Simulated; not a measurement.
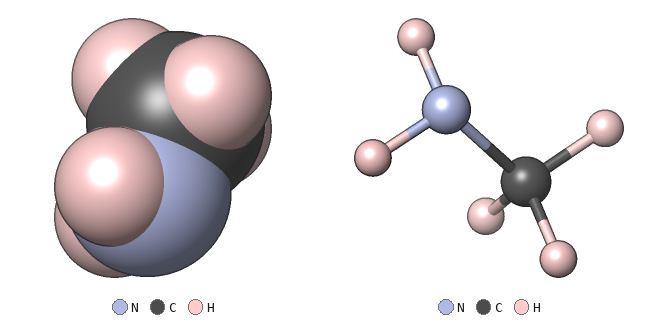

The same structure drawn twice, from different directions.

> Give the formula.

CH5N, 7 atoms: 1 carbon, 5 hydrogen and 1 nitrogen.

> What is the point group of this geometry?

Cs.

The parts below concern this one geometry. Atoms keep their numbers from picture to picture. The computed structure is the end point of a PBE0-D4/def2-TZVP optimisation.

### Geometry

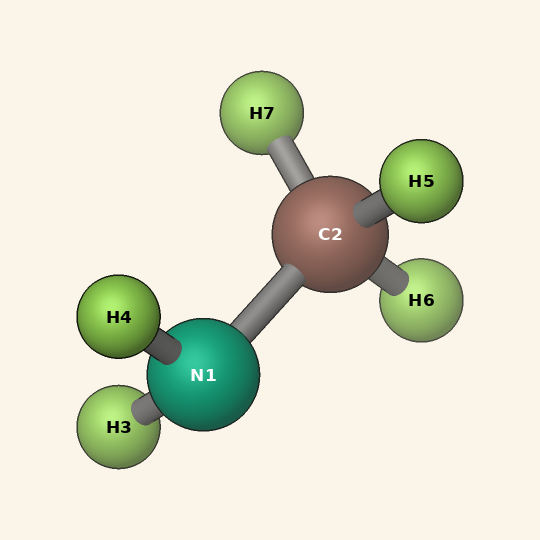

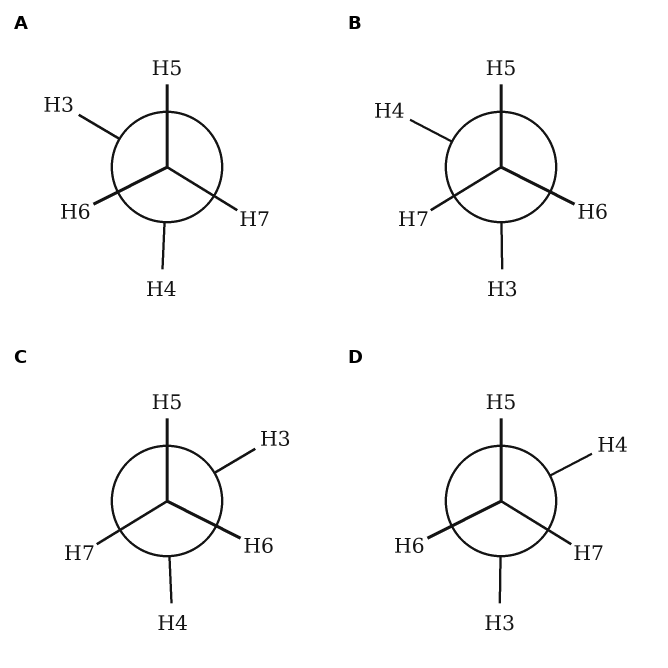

Atoms fade into the background with distance from the viewer. Bonds that would overlap in a projection are set slightly apart.

> Which Newman projection shows the view along C2–N1, with C2 in front?

D. The torsion angle H5–C2–N1–H3 is −179°, antiperiplanar (anti).

### Electronic properties

Level of theory: RKS PBE0-D4/def2-TZVPP.

> What is the HOMO energy (Kohn–Sham orbital)?

−6.79 eV.

> What is the dispersion correction?

−4.4 kJ/mol.

> Give the LUMO energy (Kohn–Sham orbital) at this level.

1.16 eV.

### Vibrations

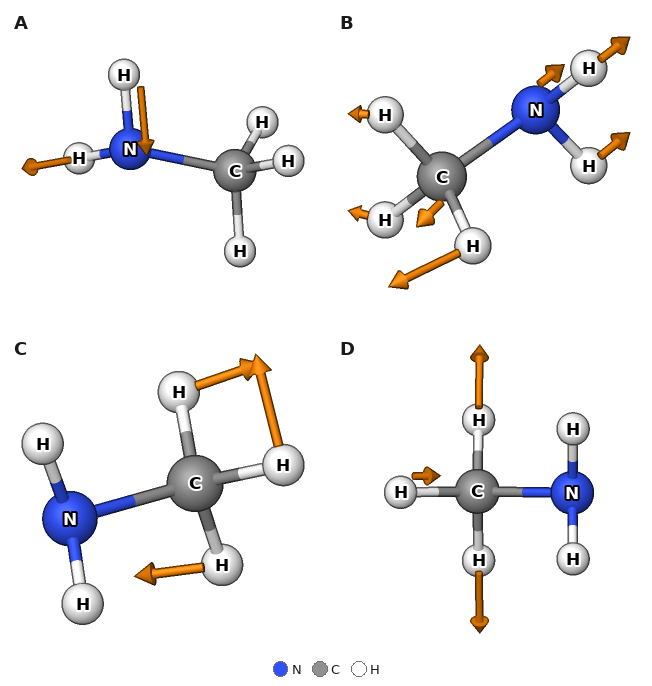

4 normal modes of one molecule or complex, as arrows. Harmonic vibrations computed with RKS PBE0-D4/def2-TZVP at a stationary point of the same level.

> Match the panels to the wavenumbers 1090 cm⁻¹, 1512 cm⁻¹, 3081 cm⁻¹, 3612 cm⁻¹.

A: 3612 cm⁻¹, out-of-phase stretching of 2 N–H bonds
B: 1090 cm⁻¹, C–N stretching
C: 1512 cm⁻¹, H–C–H bending
D: 3081 cm⁻¹, out-of-phase stretching of 3 C–H bonds

### Dipole moment

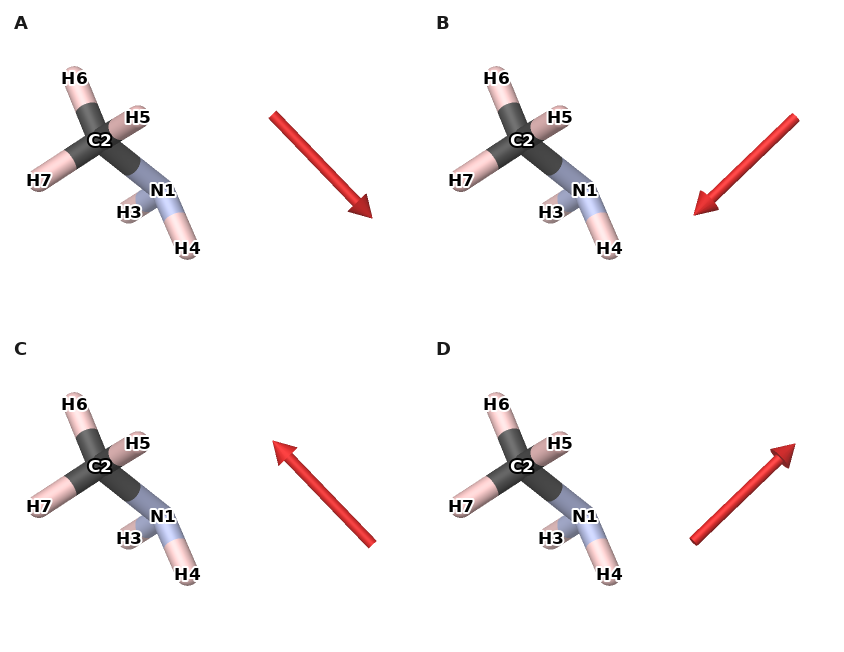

The same molecule four times, each with an arrow. Properties computed with RKS PBE0-D4/def2-TZVP.

> Which arrow points along the dipole moment, from the negative to the positive end?

B. The dipole moment is 1.35 D; it points from the side of N1, H5, H6 to the side of H7 (the outermost atoms at the two ends).

Wall times with 7 atoms in the input: PBE0-D4/def2-TZVPP, 0.25 s; PBE0-D4/def2-TZVP relaxation, 1.4 s; PBE0-D4/def2-TZVP vibrational analysis, 6 s. They ran on 4 threads of AMD EPYC 9R45. Launch command: `dft run in.yaml --threads 4 --pin off --events-out ev --progress --plain --max-ram 9574MiB`. The times give a sense of scale, and aren't a controlled comparison. The hosts were shared, and the program was a development build.
